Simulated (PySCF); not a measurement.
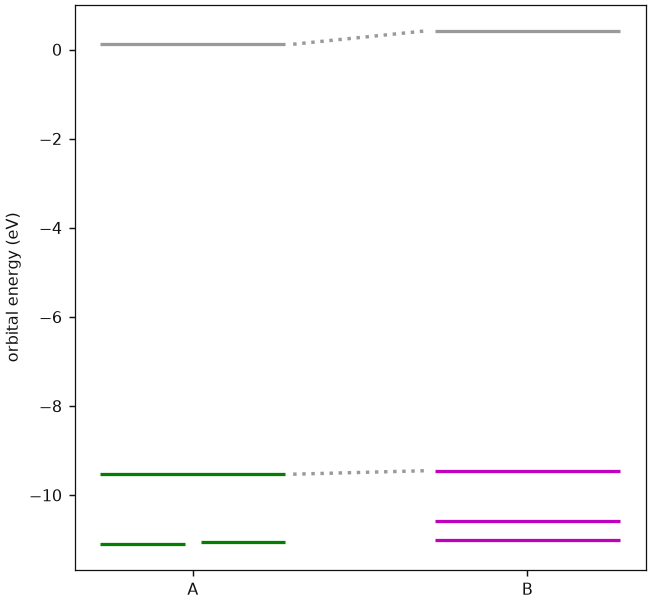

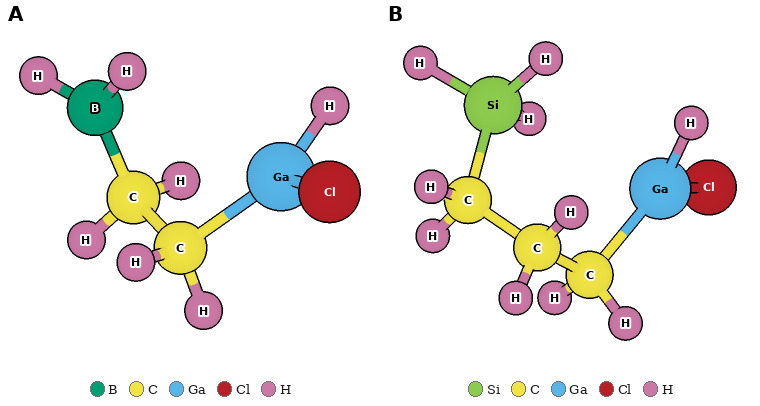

Related molecules: A is C₂H₇BClGa, SMILES BC[CH2][GaH][Cl], singlet; B is C₃H₁₀ClGaSi, SMILES [SiH3]CC[CH2][GaH][Cl], singlet. Frontier orbital energies, ωB97X-D/def2-SVPD, PySCF 2.14.0, at a GFN2-xTB geometry (no frequency check); drawn are at most three filled levels and, in grey, the LUMO with any level within 0.03 eV of it; dotted lines join the HOMOs and the LUMOs.

Q: What does the change do to the frontier levels?

A: From A to B the HOMO rises by 0.08 eV and the LUMO rises by 0.30 eV, so the separation goes from 9.65 to 9.87 eV.

Limits of at least one run: empty levels above zero depend strongly on the basis; one conformer of a flexible molecule; the tight-binding geometry is rougher than a DFT one and adds to the error.

Time and hardware: of two timed runs behind this (TDDFT wB97X-D/def2-SVPD; inputs of 12 to 16 atoms), the shorter needed 53 s of wall time and the longer 1.8 min, on one thread of Arm Neoverse N1. The hosts were shared, so the times are rough.
